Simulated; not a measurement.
# Energy of ZnO along a strain of the cell

System: ZnO (slab, 4 atoms in the cell).
Method: DFT PBE+D3(BJ), scalar-relativistic, plane waves, PAW, PAW set soft_1, no spin polarisation.

The 7 runs differ only in the geometry, by a strain of the cell at fixed fractional positions. Against run 4, the strain is εxx = η and εyy = η.

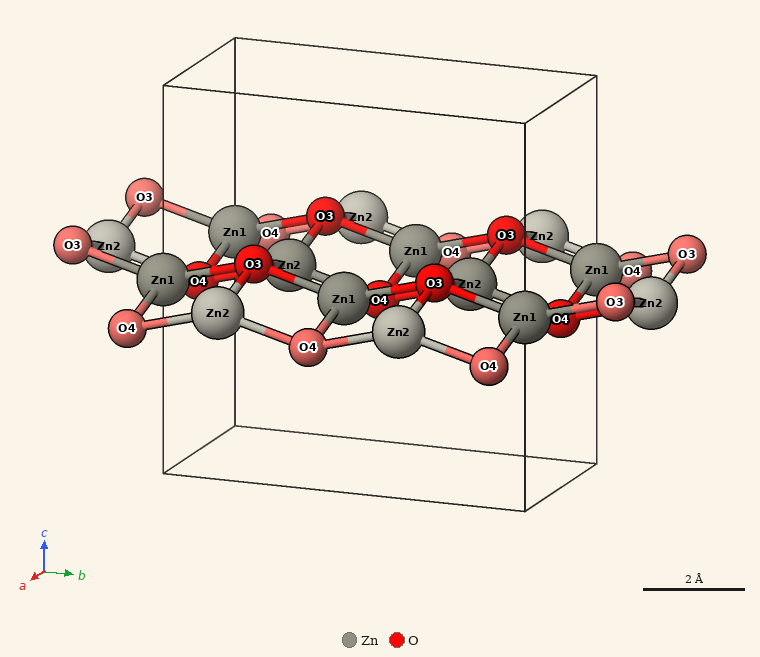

Figure 1. The structure of run 4 (ball-and-stick view of the 1 × 2 repeat of the cell, with the vacuum cut short, seen slightly off an axis; neighbours outside the cell are drawn fainter; atoms are numbered from 1 in the order of the input).

**Input of run 4**
```yaml
crystal:
  lattice:
    - [3.887, 0.0, 0.0]
    - [0.0, 3.887, 0.0]
    - [0.0, 0.0, 30.0]
  atoms:
    - { symbol: Zn, position: [0.0, 0.0, 0.5] }
    - { symbol: Zn, position: [0.5, 0.5, 0.5] }
    - { symbol: O, position: [0.0, 0.5, 0.5172833333] }
    - { symbol: O, position: [0.5, 0.0, 0.4827166667] }
  periodic: [true, true, false]
basis:
  ecutwfc: 420
kpoints:
  mp_grid: { grid: [8, 8, 1] }
hamiltonian:
  xc: pbe
  pseudopotentials: { kind: paw, paw: { folder: soft_1 } }
  dispersion: d3bj
scf:
  occupations: { method: gaussian, width: 0.02 }
output:
  forces: true
  stress: true
  eigenvalues: true
```

Command:
```bash
dft run input.yaml --threads 1 --pin off --max-ram 3072MiB --backend cpu --events-out ev --progress --plain --runs-dir out
```

Lattice vectors (Å) and fractional positions of run 4:
```
   3.887000    0.000000    0.000000
   0.000000    3.887000    0.000000
   0.000000    0.000000   30.000000
Zn  0.000000  0.000000  0.500000
Zn  0.500000  0.500000  0.500000
O   0.000000  0.500000  0.517283
O   0.500000  0.000000  0.482717
```

Run 2 differs from it as follows:
```diff
-    - [3.887, 0.0, 0.0]
-    - [0.0, 3.887, 0.0]
+    - [3.68, 0.0, 0.0]
+    - [0.0, 3.68, 0.0]
```

**Results, with one run withheld**

```csv
run,strain parameter η (%),"free energy per atom, from the lowest run given (meV)",gap on the mesh (eV)
1,−8.0010,334.61,2.34
2,−5.3254,?,?
3,−2.6756,34.50,2.09
4,0.0000,0.00,1.93
5,2.6756,21.14,1.76
6,5.3254,84.53,1.59
7,8.0010,181.24,1.42
```

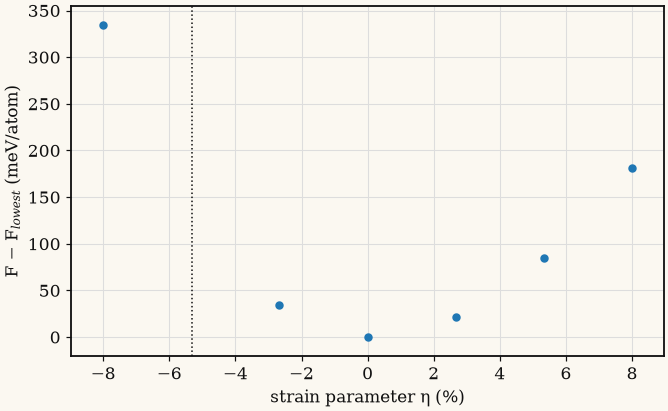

Figure 2. Free energy per atom of the runs given; the dotted line marks run 2.

What should run 2 give?

A cubic polynomial in the coordinate, fitted to the 6 runs given, misses them by at most 0.97 meV per atom. With x = η − 0.8876, it reads F = 0.55203 + 5.0273 x + 3.7173 x² − 0.12094 x³ (meV per atom). At run 2 it gives 141.82 meV per atom, and the run itself gives 138.91. The fit has its minimum at η = 0.2323 %. So low a polynomial doesn't follow these energies more closely. The gap on the mesh goes, without turning, from 2.34 eV in run 1 to 1.42 eV in run 7; run 2 has 2.24 eV. These are gaps of this functional on this mesh, which can miss the band edges; they aren't the measured gap.

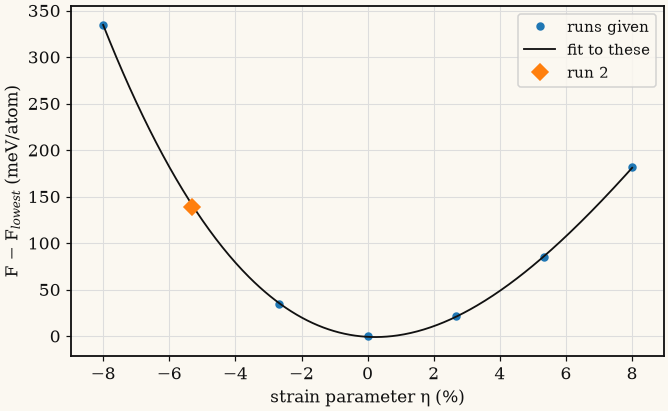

Figure 3. The fit and the withheld run.

**Output, shortened to warnings, some set-up lines, iterations and results (run 2)**
```
Basis set: ecut = 420 eV, 7957 PW (Γ), exchange–correlation on 50×50×432 points (8 copies of the dense FFT grid, shifted against one another)
Symmetry: 16 space group operations
k-points: 15 of 64
Initial density: superposition of atomic densities (neutral atoms: chi_scale 0, normalization atom)
[...]
SCF iter   1: F=—  HF=-7776.042197 eV  |F-HF|=—  |Δ(HF+E_count)|=         —  Δρ=5.56e-2  dr2=1.34e1  ethr=3.10e-3  ⟨swp⟩=14.6  Hψ=2799  notcnv=0
SCF iter   2: F=—  HF=-7772.709094 eV  |F-HF|=—  |Δ(HF+E_count)|=    3.33e0  Δρ=3.30e-2  dr2=2.12e0  ethr=3.10e-3  ⟨swp⟩=5.1  Hψ=1264  notcnv=0
SCF iter   3: F=—  HF=-7772.188741 eV  |F-HF|=—  |Δ(HF+E_count)|=   5.20e-1  Δρ=7.66e-3  dr2=1.69e-1  ethr=3.10e-3  ⟨swp⟩=2.7  Hψ=828  notcnv=0
SCF iter   4: F=—  HF=-7772.172701 eV  |F-HF|=—  |Δ(HF+E_count)|=   1.60e-2  Δρ=5.97e-3  dr2=6.69e-2  ethr=4.68e-4  ⟨swp⟩=3.0  Hψ=982  notcnv=0
SCF iter   5: F=—  HF=-7772.148682 eV  |F-HF|=—  |Δ(HF+E_count)|=   2.40e-2  Δρ=1.10e-3  dr2=4.11e-3  ethr=1.86e-4  ⟨swp⟩=2.9  Hψ=674  notcnv=0
SCF iter   6: F=—  HF=-7772.147686 eV  |F-HF|=—  |Δ(HF+E_count)|=   9.97e-4  Δρ=3.82e-4  dr2=8.19e-4  ethr=1.14e-5  ⟨swp⟩=3.4  Hψ=927  notcnv=0
SCF iter   7: F=—  HF=-7772.147515 eV  |F-HF|=—  |Δ(HF+E_count)|=   1.71e-4  Δρ=1.30e-4  dr2=8.15e-5  ethr=2.27e-6  ⟨swp⟩=2.5  Hψ=647  notcnv=0
SCF iter   8: F=—  HF=-7772.147437 eV  |F-HF|=—  |Δ(HF+E_count)|=   7.79e-5  Δρ=2.17e-5  dr2=1.29e-6  ethr=2.26e-7  ⟨swp⟩=2.9  Hψ=706  notcnv=0
SCF iter   9: F=-7772.147437 eV  HF=-7772.147437 eV  |F-HF|=2.74e-9  |Δ(HF+E_count)|=   3.02e-7  Δρ=1.69e-6  dr2=1.80e-8  ethr=2.78e-10  ⟨swp⟩=10.5  Hψ=2849  notcnv=0
SCF 1 converged in 9 iterations: F = -7772.147437 eV  dr2 = 1.80e-8
SCF converged after 9 iterations
Free energy (F): -7772.147437 eV
Harris-Foulkes:  -7772.147437 eV  (|F-HF|=2.74e-9)
Internal energy: -7772.147437 eV  (E = F + TS)
E sigma→0 (E₀):  -7772.147437 eV
Fermi energy:    -4.390603 eV
--- Per-component energies (eV) ---
  E_band       = -406.795229
  E_kinetic    = 637.899801
  E_local      = -63819.637158  (includes V_loc(G=0)·N_el)
  E_nonlocal   = 1757.480011
  E_hartree    = 31119.313234
  E_xc         = -300.479067
  E_vxc        = -285.415869  (∫ρ·V_xc dr)
  E_paw        = -4127.064066  (= ΣΔE_a)
  E_vpaw       = -935.731010  (= ΣTr[D̂ρ^β])
  E_aug_tail   = 0.001081  (compensation charges beyond the density's cutoff)
  E_ewald      = 26960.784976
  E_disp       = -0.446249  (pairwise vdW)
  E_smearing   = -0.000000  (= −TS)
  E_closure    = 0.000000  (closes the sum)
  Σ components = -7772.147437   (vs F -7772.147437, Δ=0.00e0)
--- Forces (eV/Å), atoms counted from 1 ---
  atom   1  Zn     0.00000000     0.00000000    -0.00000000
  atom   2  Zn     0.00000000     0.00000000     0.00000000
  atom   3  O      0.00000000     0.00000000     1.34122737
  atom   4  O      0.00000000     0.00000000    -1.34122737
  max |Σ_I F_I| component: 0.00e0 eV/Å
--- 2D stress c σ (N/m, compression-positive) ---
       12.289711       0.000000       0.000000
        0.000000      12.289711       0.000000
        0.000000       0.000000       0.000000
  P = ½ c Tr σ = 12.2897 N/m
  ° read free of the cell's end (the report's vacuum.weakly_bound_levels)
```

Timing: 7 timed runs behind this (PBE+D3(BJ) single point; inputs of 4 atoms) needed 6.5 to 10 s of wall time each (median 8.3 s), on one thread of Intel Xeon 6975P-C (Granite Rapids). The hosts were shared, and the program was a development build.
